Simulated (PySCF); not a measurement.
# CH3NOSSi (SMILES [H]/N=C1/S[SiH]1O): B2PLYP/cc-pVDZ

What is the vertical ionisation energy of CH3NOSSi at B2PLYP/cc-pVDZ? 

Program for the calculation: PySCF 2.14.0.

## 1. The system as given

CH3NOSSi: 8 atoms, total charge 0, spin state singlet. SMILES: `[H]/N=C1/S[SiH]1O`. The coordinates come from a PBE0-D4/def2-TZVP relaxation. This is one conformer, not always the lowest.

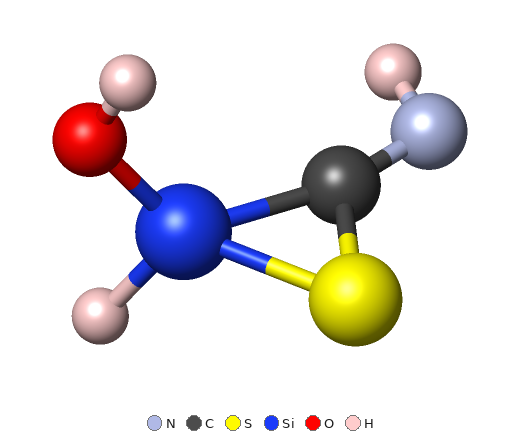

The structure, seen from a chosen angle (nitrogen light blue, carbon dark grey, sulfur yellow, silicon blue, oxygen red, hydrogen pink).

## 2. A single-point energy at B2PLYP/cc-pVDZ

Input file mol.xyz:

```xyz
8
CH3NOSSi
N      0.190900     1.673800     1.393300
C      0.219800     0.565600     0.811600
S     -0.007900    -1.092800     1.554500
Si     0.323000    -0.715300    -0.484600
O     -0.831600    -0.972800    -1.603400
H      0.347300     2.431900     0.729100
H      1.597600    -1.091500    -1.118200
H     -1.746800    -0.856000    -1.337900
```

Input file run.py:

```python
from pyscf import gto, dft, mp

mol = gto.Mole()
mol.atom = 'mol.xyz'
mol.basis = 'cc-pvdz'
mol.spin = 0
mol.max_memory = 1860
mol.verbose = 3
mol.build()

mf = dft.RKS(mol)
mf.xc = '0.53*HF + 0.47*B88, 0.73*LYP'
mf.grids.level = 2
mf.conv_tol = 1e-10
mf.kernel()
if not mf.converged:
    mf = mf.newton().run(mf.mo_coeff, mf.mo_occ)

pt = mp.MP2(mf, frozen=13).run()
e_tot = mf.e_tot + 0.27 * pt.e_corr
print('PT2 part  %.8f' % (0.27 * pt.e_corr))
print('E = %.10f Eh' % e_tot)
```

Started as:

```
$ OMP_NUM_THREADS=1 python run.py
```

Standard output:

```text
converged SCF energy = -856.931905016088
E(RMP2) = -857.804046084646  E_corr = -0.872141068558474
E(SCS-RMP2) = -857.777437281066  E_corr = -0.845532264978671
PT2 part  -0.23547809
E = -857.1673831046 Eh
```

Run time: 9.6 s. Hardware: 1 thread of Arm Neoverse V1, shared host; peak memory 0.42 GiB.

## 3. The doublet cation, same level

Input file start.xyz:

```xyz
8

N      0.190900     1.673800     1.393300
C      0.219800     0.565600     0.811600
S     -0.007900    -1.092800     1.554500
Si     0.323000    -0.715300    -0.484600
O     -0.831600    -0.972800    -1.603400
H      0.347300     2.431900     0.729100
H      1.597600    -1.091500    -1.118200
H     -1.746800    -0.856000    -1.337900
```

Input file run.py:

```python
from pyscf import gto, dft, mp

mol = gto.M(
    atom='start.xyz',
    verbose=3,
    basis='cc-pvdz',
    max_memory=1860,
    spin=1,
    charge=1,
)

mf = dft.UKS(mol)
mf.xc = '0.53*HF + 0.47*B88, 0.73*LYP'
mf.conv_tol = 1e-10
mf.grids.level = 2
mf.kernel()
if not mf.converged:
    mf = mf.newton().run(mf.mo_coeff, mf.mo_occ)

pt = mp.MP2(mf, frozen=13).run()
etot = mf.e_tot + 0.27 * pt.e_corr
print('PT2 part  %.8f' % (0.27 * pt.e_corr))
print('E(%s) = %.9f' % ('B2PLYP', etot))
```

Started as:

```
$ OMP_NUM_THREADS=1 python run.py
```

Standard output:

```text
WARN: HOMO -0.253071005951558 >= LUMO -0.253071005951559

converged SCF energy = -856.607630456425  <S^2> = 0.77530423  2S+1 = 2.0251461
E(UMP2) = -857.481915710743  E_corr = -0.874285254318112
E(SCS-UMP2) = -857.451298603955  E_corr = -0.843668147529893
PT2 part  -0.23605702
E(B2PLYP) = -856.843687475
```

It took 30 s on 1 thread of Arm Neoverse V1, shared host; peak memory 0.44 GiB.

## 4. Results

Level: B2PLYP/cc-pVDZ, 13 core orbitals frozen.

| quantity | value |
| --- | --- |
| singlet CH3NOSSi: total energy | -857.16738 Eh |
| singlet CH3NOSSi: dipole moment (SCF part) | 2.66 D |
| singlet CH3NOSSi: HOMO energy (SCF part's orbitals) | -7.92 eV |
| singlet CH3NOSSi: LUMO energy (SCF part's orbitals) | 0.61 eV |
| singlet CH3NOSSi: HOMO–LUMO gap (SCF part's orbitals) | 8.53 eV |
| doublet cation: total energy | -856.84369 Eh |
| doublet cation: HOMO energy (SCF part's orbitals) (highest over α and β) | -14.52 eV |
| doublet cation: LUMO energy (SCF part's orbitals) (lowest over α and β) | -9.67 eV |
| doublet cation: ⟨S²⟩ | 0.775 |
| vertical ionisation energy (to the doublet cation) | 8.808 eV |

In words: Removing an electron at fixed nuclei costs 8.81 eV (203 kcal/mol). The negative HOMO energy of the first species, 7.92 eV, lies 0.89 eV below that difference. Mulliken charges (singlet CH3NOSSi) run from -0.37 on O5 to +0.59 on Si4; they depend strongly on the basis.
